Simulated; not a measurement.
Run report: Ta, single-point calculation

System: Ta (I4₁/amd, 2 atoms in the cell).
Method: DFT, PBE, all-electron PAW with datasets made for the crystal, scalar-relativistic.

It belongs to a series of runs on one base structure; here: volume scaled by 1, crystal datasets.

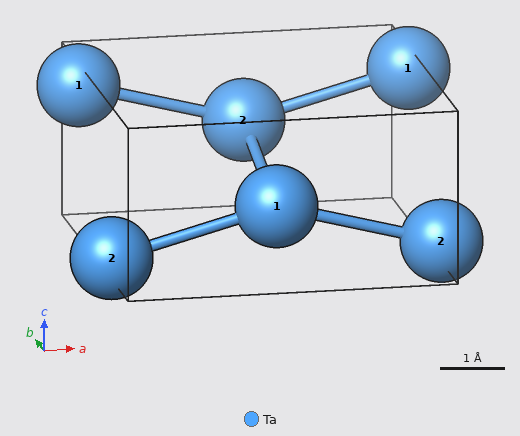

**Figure 1.** The structure (ball-and-stick view of the cell 2 times as large as that of the calculation, set on its symmetry axes, seen slightly off an axis; atoms are numbered from 1 in the order of the input). Near neighbours in the crystal (not all of them lie inside the picture): Ta has 6 Ta at 2.74 to 2.82 Å.

**What the run reported**

- outcome: refused by the program
- space group (tolerance 0.01 Å): I4₁/amd (141)
- hardware: 1 thread of Arm Neoverse V1, 24 GiB of memory available, shared host

**Diagnosis**

The program refused the input: “memory limit exceeded: the `scf loop` phase needs 2.75 GiB against the run's memory maximum of 2.00 GiB; largest carriers: site augmentations 2.32 GiB, unmodelled-tail allowance 0.28 GiB, ion tables 0.07 GiB, wavefunctions 0.04 GiB, density mixer 0.02 GiB …”

**The input**
```yaml
crystal:
  lattice:
    - [-2.6443132886, 2.6443132886, 1.407542754]
    - [2.6443132886, -2.6443132886, 1.407542754]
    - [2.6443132886, 2.6443132886, -1.407542754]
  atoms:
    - { symbol: Ta, position: [-0.375, -0.125, -0.25] }
    - { symbol: Ta, position: [0.375, 0.125, 0.25] }
kpoints:
  mp_grid: { grid: [17, 17, 17] }
scf:
  occupations: { method: fermi_dirac, width: 0.1 }
hamiltonian:
  xc: pbe
  pseudopotentials: { kind: all_electron, datasets: crystal }
output:
  forces: true
  stress: true
  eigenvalues: true
```

Launch command:
```bash
dft run input.yaml --threads 1 --pin off --max-ram 2048MiB --backend cpu --events-out ev --progress --plain --runs-dir out
```

**Log**
```
hamiltonian.pseudopotentials.datasets: crystal makes datasets for this crystal and solves the spheres of its atoms anew in each pass: cutoff 240.0 eV, the density's 960.0 eV; recipe 254f8695c452.33, for an error of 0.50 meV an atom under PBE, 1.0 meV for the cell; an energy difference from a run of another recipe may be off by several times the error for the cell, under r2SCAN by more, where some 0.1 meV an atom stays at smaller errors; Ta in spheres of 1.365 Å, 13 of its electrons in bands, 14 on its site; only band paths and densities of states list, in semicore columns, the levels of the semicore shells that are solved separately: 4f of Ta
band count auto-derived: 21 (N_el = 26.0; filled up to band 13; 17 by the electrons, moments and atoms)
Engine: dft, aarch64-unknown-linux-gnu
Pseudopotentials: kind: all_electron
Pseudopotential: Ta, paw, valence charge 27, recommended cutoff 240 eV (normal), crystal/all_electron/pbe/scalar/gaussian/Ta, Koelling and Harmon's equation, gaussian nucleus
Functional definition: PBE
  parameter kappa = 0.804
  parameter beta = 0.06672455060314922
  exchange = pbe_x(kappa = kappa, mu = beta*pi^2/3)
  correlation = pbe_c(beta = beta)
Error: memory limit exceeded: the `scf loop` phase needs 2.75 GiB against the run's memory maximum of 2.00 GiB; largest carriers: site augmentations 2.32 GiB, unmodelled-tail allowance 0.28 GiB, ion tables 0.07 GiB, wavefunctions 0.04 GiB, density mixer 0.02 GiB; this run sums exchange and correlation above basis.xc_grid: 1 (its plan line states the level, which a resume's fixed deck keeps): xc box scratch, where this phase holds it, is freed by typing basis.xc_grid: 1 where that is served, the dense box, on which forces and the stress change with where the atoms sit on the grid; above 1 it holds sets of fields, each of the dense FFT grid's size, one where xc_sum_sets_ram_shed is told, and more where that grid is small for the threads, which a lower --threads can ease, or where more sets divide its points along the first axis more evenly among the threads; basis.xc_grid: 2 can take less where it holds more than four sets; beside a kernel that the sum folds it holds no such fields, which stand under nonlocal-correlation fold; on files that bring a core charge a lower level frees more under converged xc re-evaluation or converged xc re-evaluation excess, where this phase holds it, and far more under ion tables or, behind the SCF, source scf tables, which hold that charge on the exchange–correlation grid, the cube of the level in points for each point of the dense grid (where the key is left out runs that use forces, runs that use the stress, dielectric runs by a finite field, finite-displacement phonons, runs of phonons.displacement_patterns under a GGA or a meta-GGA, phonons by method: dfpt, dielectric runs by the response, runs on support functions, runs on PAW files under a meta-GGA or a hybrid on one, runs at kind: all_electron or under a hybrid on a GGA, runs under a text's formulas of a gradient, and runs on PAW files that evaluate rPW86 or Becke's exchange or LYP's correlation can take a finer level, which can go by the root key accuracy; a number is taken as typed; a frozen pass over a finer state takes that state's level too); a lower level also moves a phonon response's frequencies, a U that a linear-response series measures and a field's Born charges, by the response (dielectric, § Limitations, in the input reference) or by a finite field; with basis.ecutrho_ratio left out a phonons.method: dfpt run under a GGA can take a denser grid at level 1, and more memory; under checkpoint.post_process_only, output.atomic_orbital_hamiltonian's pass stands at its saved state's level: that level is lowered only in the run that saves the state, and a lower --threads takes less chiefly on a dense grid that is small for the threads; these 21 bands are the automatic count; the count by the electrons, moments and atoms is 17; an scf.n_extra_bands on which a cell solves 17 bands in all can need less memory (or more, where it leaves more of the atoms' orbitals to be made) and can leave out the levels over it with their charge, which can shift the free energy and, with no warning, what is differenced from one; wavefunction blocks cannot be spilled: a run that solves its atoms' spheres anew in each pass reads every wavefunction block at once
with nothing else changed it takes a maximum of at least 2.75 GiB, with nothing to spare, and 3.03 GiB leaves up to a tenth: --max-ram 3.03GiB where that set the maximum, else more of the term that did, and with no share typed, where 3.03 GiB is over 0.88 of the host's memory or its container's limit, a share of 0.88 or more that holds the maximum too (--max-ram-frac F), where one does; The budget is ten elevenths of this run's memory maximum, which was set by `override`, `--max-ram`. Only more of that lifts it, as far as the next of its terms, where there is one: `probe`, the memory found free on the host or within its container's limit (plus what this process already holds); `hard-limit-fraction`, `--max-ram-frac`'s share of the host's memory or its container's limit, at most the whole. Or run on fewer --threads (every phase holds memory for each worker), or reduce the deck (k-points, bands, cutoff, basis.xc_grid; a resume cannot: its deck is fixed); --dry-run prints the memory plan (there is none under scf.eigensolver.kind: dense, nor of a phonons: deck that is refused for the q-mesh of its integrals; under relax.cell it leaves out what runs after the relaxation; the manual's page Python interface lists what else it leaves out, under The engine at run.memory_plan())
```

The run behind this (2 atoms in its input) lasted 0.53 s of wall time on one thread of Arm Neoverse V1. The machine was shared, and the program was a development build.
